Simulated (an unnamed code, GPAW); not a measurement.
# Geometry or basis: what sets the conductance of a Li chain with a Na atom bridging one bond, part 2 of 4

How well does a Li chain with a Na atom bridging one bond conduct once its atoms have relaxed, and how much do cheaper levels lose?

GPAW 26.7.0 and the unnamed code; unnamed-code plane waves; relaxation of the junction with the lead ends held (the session's first sound run).

So far. Step 2 (Relaxation): The relaxation lowered the energy of the cell by 0.222 eV.

## Step 3: Plane-wave reference (PBE)

A plane-wave run comes first: its basis does not favour the atoms, so it serves as the reference for the orbital bases.

This step: unnamed-code plane waves; Landauer transmission by layers, zero bias (unnamed code).

The input, input.yaml:

```yaml
crystal:
  lattice:
    - [9.0, 0.0, 0.0]
    - [0.0, 9.0, 0.0]
    - [0.0, 0.0, 35.6]
  atoms:
    - { symbol: Li, position: [0.5, 0.5, 0.0414325843] }
    - { symbol: Li, position: [0.5, 0.5, 0.1242977528] }
    - { symbol: Li, position: [0.5, 0.5, 0.2071629213] }
    - { symbol: Li, position: [0.5, 0.5, 0.2900280899] }
    - { symbol: Li, position: [0.6433017503, 0.4908053073, 0.3724115405] }
    - { symbol: Li, position: [0.4346069702, 0.5081080933, 0.4380094466] }
    - { symbol: Na, position: [0.6959572938, 0.4851133431, 0.4958155558] }
    - { symbol: Li, position: [0.430371794, 0.5069232801, 0.5528632211] }
    - { symbol: Li, position: [0.6183201209, 0.4912678699, 0.6236063639] }
    - { symbol: Li, position: [0.5, 0.5, 0.7099719101] }
    - { symbol: Li, position: [0.5, 0.5, 0.7928370787] }
    - { symbol: Li, position: [0.5, 0.5, 0.8757022472] }
    - { symbol: Li, position: [0.5, 0.5, 0.9585674157] }
kpoints:
  mp_grid: { grid: [1, 1, 2] }
hamiltonian:
  xc: pbe
scf:
  occupations: { method: fermi_dirac, width: 0.1 }
output:
  transmission:
    leads: [[0, 1]]
    e_range: [-2, 2]
    de: 0.025
    kmesh: [1, 1]
    reduced_basis: true
  write_potential: true
  write_density: true
  volumetric_format: npy
  elf: true
```

On the command line:

```
> dft run input.yaml --threads 4 --pin off --max-ram 8192MiB --backend cpu --events-out ev --progress --plain --runs-dir out
```

Numbers of over 12 decimals in the logs are rounded to 6 here.

The program printed:

```text
[...]
Crystal: 13 atoms, lattice volume = 2883.600 Å³
Basis set: ecut = 420 eV, 56259 PW (Γ)
Bands: 36, of which v1, the nominal top of the filled ones, is band 23 counted from 1 (22 counted from 0)
Symmetry: 1 space group operations
[...]
k-points: 2
[...]
SCF iter   1: F=—  HF=-3930.623646 eV  |F-HF|=—  |Δ(HF+E_count)|=         —  Δρ=1.26e-3  dr2=2.41e0  ethr=1.77e-3  ⟨swp⟩=19.5  Hψ=638  notcnv=0
[...]
SCF iter   7: F=-3930.466051 eV  HF=-3930.466051 eV  |F-HF|=9.18e-9  |Δ(HF+E_count)|=   3.25e-7  Δρ=8.79e-7  dr2=8.60e-8  ethr=2.22e-10  ⟨swp⟩=10.5  Hψ=313  notcnv=0
SCF 1 converged in 7 iterations: F = -3930.466051 eV  dr2 = 8.60e-8
[...]
transmission: 45 of 270 steps passed
transmission: 90 of 270 steps passed
[...]
transmission: 270 of 270 steps passed
WARN: The output density's exchange-correlation potential varies sharply where the density is thin. Do not read a vacuum level from v_tot or v_xc, or from such a field of the output density. On a cell that repeats whose density bears no net charge and no dipole along the vacuum's axis use v_es (v_loc + v_h of the components); under efield.dipole_correction with no amplitude use v_es + v_field, which holds any externa [...]
SCF converged after 7 iterations
Free energy (F): -3930.466051 eV
[...]
Internal energy: -3930.216222 eV  (E = F + TS)
E sigma→0 (E₀):  -3930.341136 eV
Entropy (-TS):   -0.249829 eV (-19.218 meV/atom)
Fermi energy:    -2.580069 eV
[...]
--- Band table (eV) ---
  k-point 0: bands = [... 19 lower, -3.1559, -3.1253, -2.7207, -2.7170, -2.1779, -2.1217, -1.8519, -1.5575, ... 9 higher]
  k-point 1: bands = [... 19 lower, -3.2641, -2.9617, -2.9409, -2.4662, -2.4314, -1.9017, -1.8289, -1.7820, ... 9 higher]
--- Transmission ---
  basis      : 717 plane waves across, 45 finite elements along
  points     : 1, standing for a mesh of 1 x 1
  filling    : by the input's occupations and mesh, since the crystals that have channels conduct as metals do. If one of these is a semiconductor, that mesh has misplaced its level
  energies   : 161 from -2.000000 to 2.000000 eV about the Fermi level, 0.025000 eV apart; the leads are filled to 0.000000 eV, and channels, transmission and decay are at 0.000000 eV
  crystal 0  : Li1, at the sites [0, 1], period 2.9500 Å, over 23.60 Å; its Hamiltonian steps by up to 9.8 meV
    offset         : up to 0.0000 Å between an atom of the period and one for which it stands
    filled         : 9.9 meV over the level at which it is neutral
    channels       : 1.000000e0 a spin
    conductance    : 9.5655e13 S/m² at 300 K; may be off by some 0.0 % by where its bands' edges are placed, 0.0 % from the distance to neutral
  junction   : crystal 0 to crystal 0, 0.00 to 32.65 Å
    transmission   : 9.869329e-1 a spin
    error estimate : 9.717218e-5 a spin from the reduction of the transverse basis, at the most 1.153894e-3 at 1.525000 eV
    conductance    : 9.4339e13 S/m² at 300 K (9.4339e13 on every other energy)
    error estimate : 0.0 % from the energy spacing and 0.0 % from band edges of the leads and from resonances (wavevectors taken as independent; lower de), 0.0 % from the reduction of the transverse basis, 0.3 % from the steps of its leads' Hamiltonians or their offsets (lay more layers), 0.1 % from the distance to neutral
    resistance     : 1.4588e-4 Ω µm² beyond half of each lead's own
```

It took 68 s on 4 threads of Arm Neoverse N1, shared host; peak memory 2 GiB.

Numbers from this step:

- free energy: -3930.4661 eV
- lead level: 0 eV from the Fermi level
- transmission at the Fermi level (one spin): 0.9869
- open channels of the lead at the Fermi level (one spin): 1
- step of the potential along the lead: 9.8 meV
- offset of the lead: 0 Å
- filling of the lead less its bulk value, in size: 9.9 meV
- conductance: 0.9862 G₀

One spin. The transmission, zone mean by energy, zero at the Fermi level:

| energy (eV) | transmission, zone mean |
| --- | --- |
| -2.000 | 0 |
| -1.800 | 0 |
| -1.600 | 0 |
| -1.400 | 0 |
| -1.200 | 0 |
| -1.000 | 0 |
| -0.800 | 0 |
| -0.600 | 0.902 |
| -0.400 | 0.969 |
| -0.200 | 1.000 |
| -0.175 | 1.000 |
| 0.000 | 0.987 |
| 0.200 | 0.950 |
| 0.400 | 0.921 |
| 0.600 | 0.921 |
| 0.800 | 0.933 |
| 1.000 | 0.911 |
| 1.200 | 0.936 |
| 1.250 | 0.999 |
| 1.400 | 0 |
| 1.600 | 0.843 |
| 1.800 | 0.936 |
| 2.000 | 1.68 |

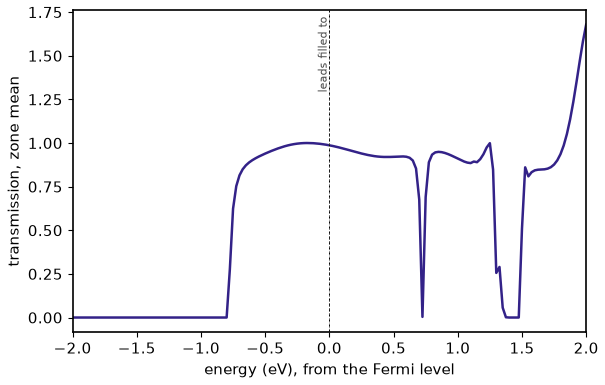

Transmission, zone mean against energy.

One spin. The open channels, zone mean by energy, zero at the Fermi level:

| energy (eV) | open channels, zone mean |
| --- | --- |
| -1.0000 | 0 |
| -0.7500 | 1 |
| -0.5000 | 1 |
| -0.2500 | 1 |
| 0.0000 | 1 |
| 0.2500 | 1 |
| 0.5000 | 1 |
| 0.7500 | 1 |
| 1.0000 | 1 |
| 1.2500 | 1 |
| 1.5000 | 2 |
| 1.7500 | 2 |
| 2.0000 | 2 |

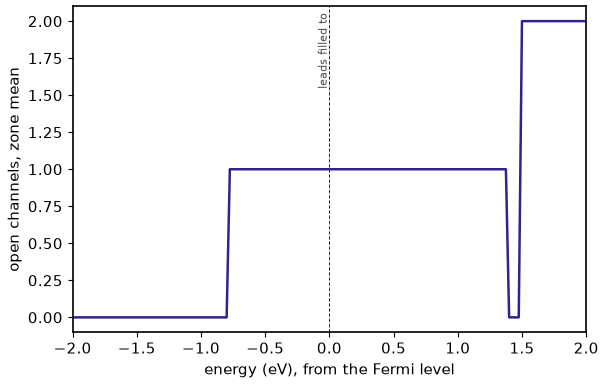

Open channels, zone mean against energy.

Crystal 0, spin -, k parallel (0, 0); distinct values, listed up to 1.5 1/Å. Im kz of the slowest decaying states against energy, zero at the Fermi level:

| energy (eV) | decay 1 (Å⁻¹) | decay 2 (Å⁻¹) | decay 3 (Å⁻¹) | decay 4 (Å⁻¹) |
| --- | --- | --- | --- | --- |
| -2.0000 | 0.642 | 0.961 | 1.18 | 1.21 |
| -1.7500 | 0.574 | 0.926 | 1.15 | 1.18 |
| -1.5000 | 0.496 | 0.890 | 1.12 | 1.15 |
| -1.2500 | 0.402 | 0.852 | 1.08 | 1.12 |
| -1.0000 | 0.275 | 0.812 | 1.05 | 1.09 |
| -0.7500 | 0.770 | 0.77 | 1.02 | 1.06 |
| -0.5000 | 0.726 | 0.982 | 1.03 | 1.18 |
| -0.2500 | 0.679 | 0.946 | 1.00 | 1.15 |
| 0.0000 | 0.628 | 0.908 | 0.967 | 1.12 |
| 0.2500 | 0.573 | 0.869 | 0.933 | 1.09 |
| 0.5000 | 0.511 | 0.827 | 0.897 | 1.06 |
| 0.7500 | 0.442 | 0.783 | 0.860 | 1.03 |
| 1.0000 | 0.359 | 0.737 | 0.821 | 0.996 |
| 1.2500 | 0.249 | 0.250 | 0.687 | 0.780 |
| 1.5000 | 0.104 | 0.633 | 0.736 | 0.928 |
| 1.7500 | 0.170 | 0.574 | 0.690 | 0.892 |
| 2.0000 | 0.204 | 0.507 | 0.641 | 0.855 |

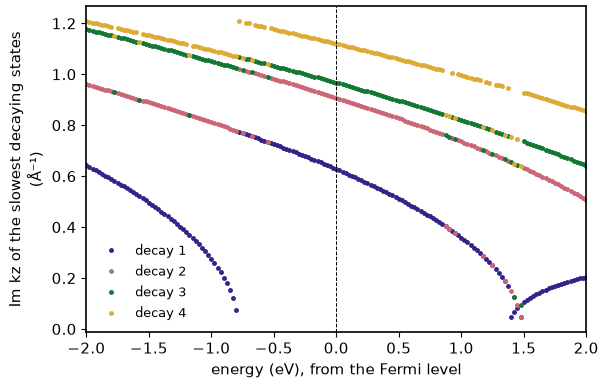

Im kz of the slowest decaying states, plotted against energy.

Crystal 0, spin -, k parallel (0, 0). Re kz of states that move upwards against energy, zero at the Fermi level:

| energy (eV) | channel 1 (Å⁻¹) | channel 2 (Å⁻¹) |
| --- | --- | --- |
| -1.0000 | - | - |
| -0.7500 | 0.109 | - |
| -0.5000 | 0.318 | - |
| -0.2500 | 0.439 | - |
| 0.0000 | 0.536 | - |
| 0.2500 | 0.621 | - |
| 0.5000 | 0.700 | - |
| 0.7500 | 0.776 | - |
| 1.0000 | 0.855 | - |
| 1.2500 | 0.951 | - |
| 1.5000 | 0.0660 | 0.0660 |
| 1.7500 | 0.267 | 0.267 |
| 2.0000 | 0.371 | 0.371 |

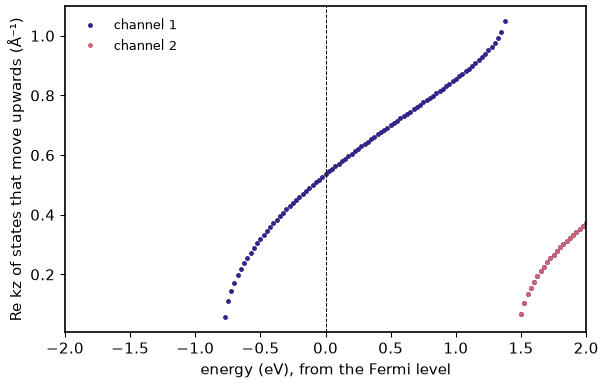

Re kz of states that move upwards against energy.

The electrostatic potential energy of an electron (with the applied field's), less the Fermi level, planar mean oscillates, so the rows of the table below give means over windows of 2.82 Å about each position, cut where the curve ends. Its maxima inside the range that stand out by 2 % of the span (Å: eV): 3.0: 3.22, 5.9: 3.19, 8.8: 3.15, 11.7: 2.89, 14.4: 2.45, 16.5: 2.06, 18.8: 2.05, 21.1: 2.59, 23.9: 2.98, 26.8: 3.17, 29.7: 3.20, 32.6: 3.22. Its minima: 1.5: 2.41, 4.5: 2.40, 7.4: 2.38, 10.4: 2.22, 13.3: 1.98, 15.6: 1.68, 17.7: 1.08, 19.6: 1.70, 22.1: 2.05, 25.2: 2.26, 28.2: 2.39, 31.1: 2.41, 34.1: 2.41.

Table of electrostatic potential energy of an electron (with the applied field's), less the Fermi level, planar mean by z; means over each step:

| z (Å) | electrostatic potential energy of an electron (with the applied field's), less the Fermi level, planar mean (eV) |
| --- | --- |
| 1.41 | 2.88 |
| 4.23 | 2.87 |
| 7.05 | 2.85 |
| 9.87 | 2.73 |
| 12.69 | 2.48 |
| 15.51 | 2.06 |
| 18.33 | 1.69 |
| 21.15 | 2.28 |
| 23.97 | 2.70 |
| 26.79 | 2.86 |
| 29.61 | 2.90 |
| 32.43 | 2.91 |
| 35.25 | 2.79 |

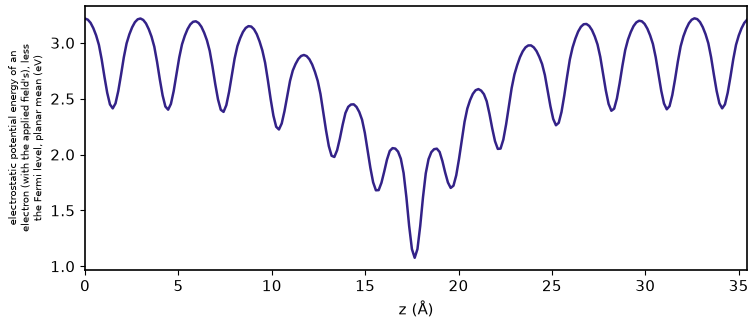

Electrostatic potential energy of an electron (with the applied field's), less the Fermi level, planar mean against z.

The valence density, planar mean oscillates, so the rows of the table below give means over windows of 2.97 Å about each position, cut where the curve ends. Its maxima inside the range that stand out by 2 % of the span (Å: e/Å³): 1.5: 0.0455, 4.5: 0.0453, 7.4: 0.0450, 10.4: 0.0444, 13.2: 0.0452, 15.6: 0.0471, 17.7: 0.144, 19.7: 0.0462, 22.2: 0.0452, 25.2: 0.0443, 28.2: 0.0450, 31.1: 0.0453, 34.1: 0.0455. Its minima: 3.6: 0.00466, 6.5: 0.00462, 8.2: 0.00481, 11.3: 0.00443, 14.1: 0.00590, 16.3: 0.00635, 18.8: 0.00627, 21.4: 0.00559, 24.3: 0.00421, 27.4: 0.00480, 29.1: 0.00461, 33.2: 0.00466.

Valence density, planar mean against z; means over each step:

| z (Å) | valence density, planar mean (e/Å³) |
| --- | --- |
| 1.49 | 0.0125 |
| 4.46 | 0.0125 |
| 7.42 | 0.0126 |
| 10.39 | 0.0125 |
| 13.36 | 0.0133 |
| 16.33 | 0.0376 |
| 19.30 | 0.0231 |
| 22.27 | 0.0129 |
| 25.24 | 0.0124 |
| 28.21 | 0.0126 |
| 31.18 | 0.0125 |
| 34.15 | 0.0130 |

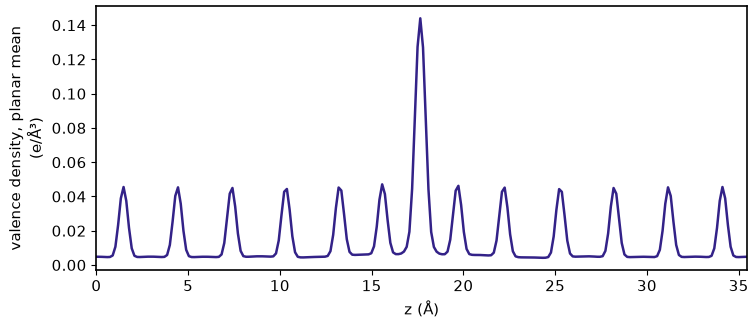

Valence density, planar mean, plotted against z.

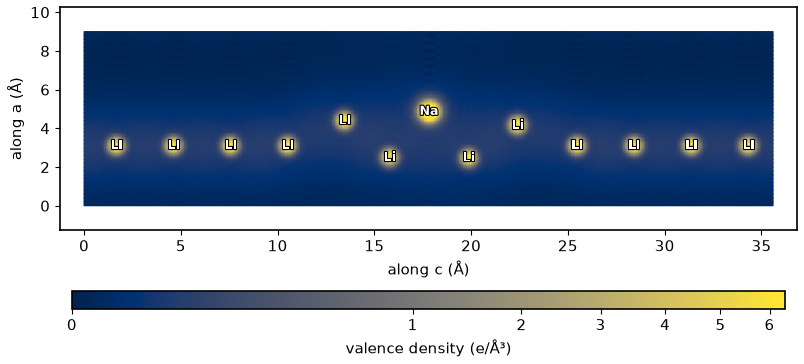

Valence density in the ca plane at fractional y = 0.491, with atoms of Li and Na within 0.2 Å of it. It is the smooth field of the valence electrons, not physical close to the nuclei. The colour scale is stretched toward low values.

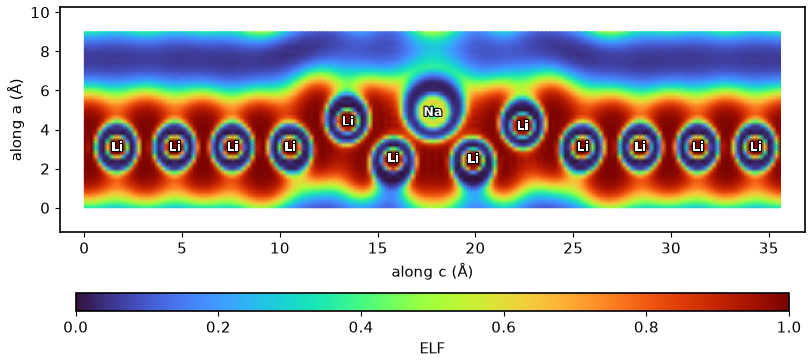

ELF in the ca plane at fractional y = 0.491, with atoms of Li and Na within 0.2 Å of it. It is the smooth field of the valence electrons, not physical close to the nuclei.

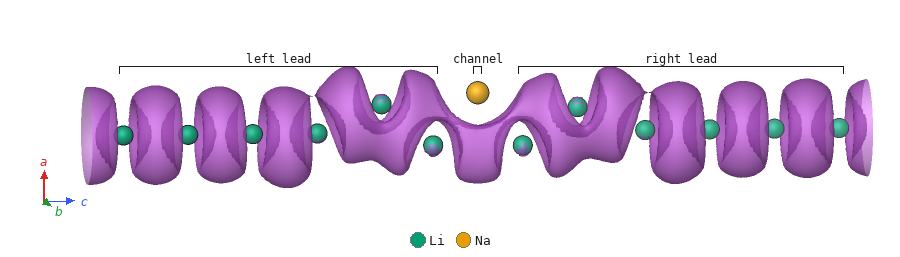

Surface of ELF = 0.85.

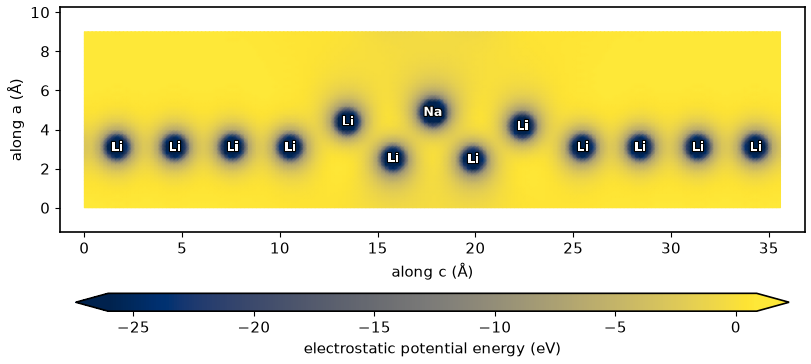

Electrostatic potential energy in the ca plane at fractional y = 0.491, with atoms of Li and Na within 0.2 Å of it. With pseudopotentials it is smooth inside the atoms' cores, unlike the true potential.

T at the Fermi level is 0.987 of 1 open channels a spin.

(Part 2 of 4 ends here.)

[Logs are printed without paths, hosts, clocks, repeated set-up lines and the standing remarks that a program may print on its own settings, such as how far it seeks lower states.]

[Hosts, paths, dates, database ids (printed as entryN), source tags and the programs' standing remarks are cut or masked in the printed files.]
